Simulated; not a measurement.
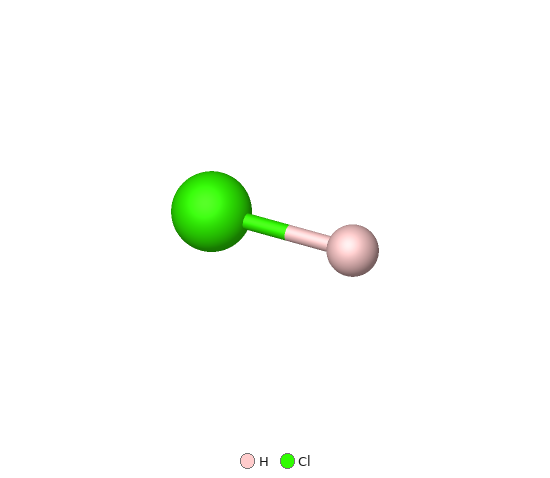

Sticks follow a distance rule. Harmonic vibrations computed with RKS PBE0-D4/def2-TZVP at a stationary point of the same level.

Is this a minimum or a saddle point?

Answer. A minimum: no imaginary frequency, and the lowest mode lies at 2997 cm⁻¹.

How many vibrational modes are there, and where do they lie?

Answer. 1 modes: 2997 cm⁻¹.

The PBE0-D4/def2-TZVP vibrational analysis behind this (2 atoms in its input) took 2.7 s (wall time) on 4 threads of Intel Xeon at 2.5 GHz. The host was shared, so the time is rough. The program was a development build.
